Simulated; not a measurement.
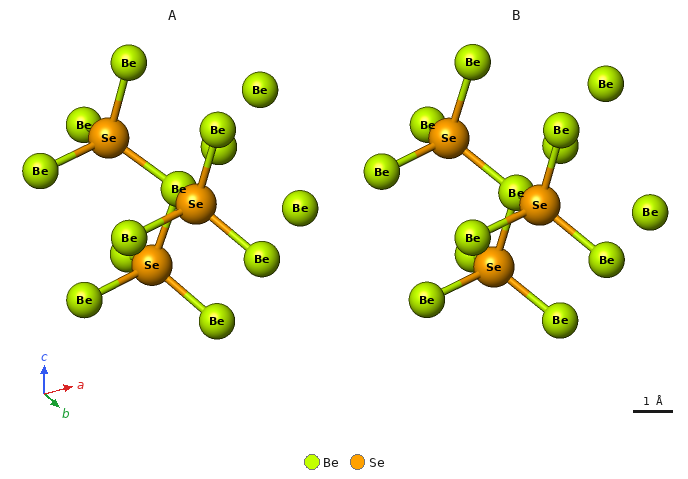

Two geometries of a defect cell of composition Be₃₂Se₃₁, drawn at one scale. One is the start of a relaxation, the other its converged end. A ball-and-stick model of the atoms within 4.2 Å of the atom that moves most (axes of the cell of the calculation (origin shifted)), seen from a free direction.

Theory: DFT, PBEsol, PAW, plane waves. Set-up: plane-wave cutoff 420 eV; k-point mesh 1 × 1 × 1; mesh shifted by (0.25, 0.25, 0.25); no spin polarisation; atoms relaxed in a fixed cell; force threshold 0.03 eV/Å; at most 80 steps.

Which geometry has the lower energy?

Answer. Structure A is the relaxed one. A Be atom moves most: 0.22 Å along [1 1 1]. By element the largest moves are Be 0.22 Å, Se 0.10 Å. The cell doesn't change. Near-neighbour distances that change, for instance: Be–Se 2.260 → 2.215 Å, Be–Se 2.197 → 2.239 Å, Be–Se 2.220 → 2.251 Å, Be–Se 2.196 → 2.216 Å. Among the angles between lasting bonds that change: Be–Se–Be 109.1° → 114.1°, Se–Be–Se 110.0° → 105.2°, Be–Se–Be 109.8° → 114.1°. Over 3 geometry steps the energy falls by 0.490 eV per cell of the calculation. Largest force component: 0.61 eV/Å at the start, 0.02 eV/Å at the end.

A run of the PBEsol relaxation behind this (63 atoms in its input) took 2.9 s of wall time on one NVIDIA GB200 GPU, with 8 threads of Arm Neoverse V2. The command was `dft run in.yaml --threads 8 --pin off --max-ram 118750MiB --runs-dir r --events-out ev --progress --plain --backend cuda --devices 0, --max-vram 170GiB`. The host was shared, and the program was a development build.
